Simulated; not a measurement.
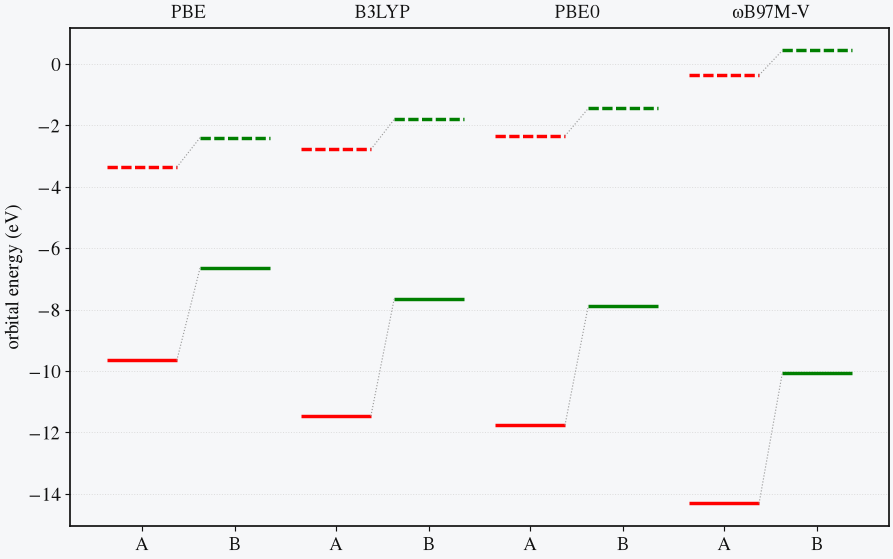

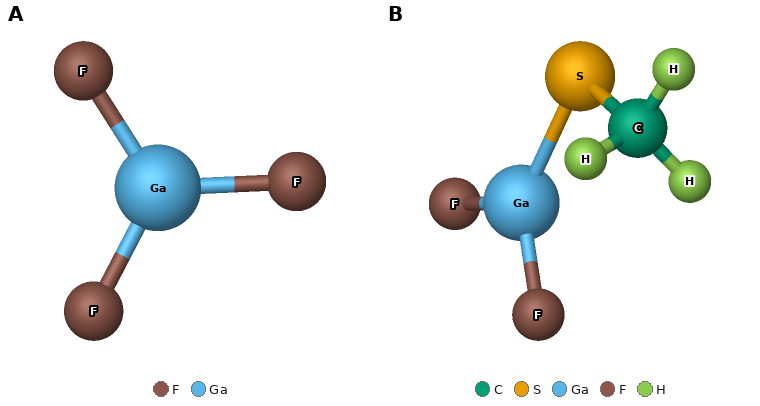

One change: A, GaF₃ (SMILES [F][Ga]([F])[F]), becomes B, CH₃F₂GaS (SMILES C[S][Ga]([F])[F]). F on Ga is replaced by CH₃S (bound through S). HOMO (solid) and LUMO (dashed) computed in def2-TZVPP at PBE0-D4/def2-TZVP geometries, both minima by their frequencies, gas phase. Empty levels above zero depend strongly on the basis.

What does the change do to HOMO and LUMO?

Answer. PBE: the HOMO rises by 3.02 eV, the LUMO rises by 0.97 eV, and the separation goes from 6.29 to 4.24 eV. B3LYP: the HOMO rises by 3.81 eV, the LUMO rises by 0.98 eV, and the separation goes from 8.68 to 5.85 eV. PBE0: the HOMO rises by 3.89 eV, the LUMO rises by 0.90 eV, and the separation goes from 9.43 to 6.43 eV. ωB97M-V: the HOMO rises by 4.25 eV, the LUMO rises by 0.80 eV, and the separation goes from 13.95 to 10.50 eV.

Do the functionals agree on the effect?

Answer. They agree on the direction for both levels; the HOMO shift lies between 3.02 and 4.25 eV and the LUMO shift between 0.80 and 0.98 eV, while the separations themselves differ by up to 7.7 eV between functionals.

Known limits of this run: one conformer of each flexible molecule.
